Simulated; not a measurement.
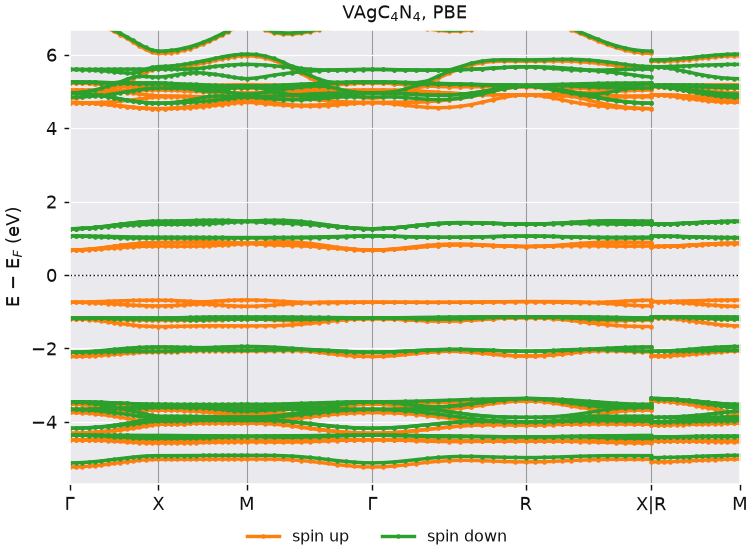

Band structure. Energies are counted from the Fermi level.

**What lattice type does the k path imply?**

A simple cubic lattice: the path Γ–X–M–Γ–R–X|R–M runs through the special points of its Brillouin zone.

System: VAgC4N4, space group P-43m, 10 atoms in the cell.

Computed with an electronic-structure code: DFT PBE, scalar-relativistic, plane waves, PAW, spin-polarised, 6×6×6 k mesh, 420 eV cutoff.

**Metal, semiconductor or insulator, and what is the gap?**

A semiconductor. The gap along this path is 1.36 eV, from the valence-band top at M to the conduction-band bottom at Γ; the smallest direct gap, at Γ, is only slightly larger at 1.42 eV. The top filled level has spin up and the bottom empty one spin up.

The structure is an invented one, so it need not be a known or stable phase.

Cost: the run behind this (10 atoms in its input, 2 SCF iterations) took 6.6 min on one thread of Arm Neoverse V2, with a peak memory of 1.3 GiB. The host was shared, and the program was a development build.
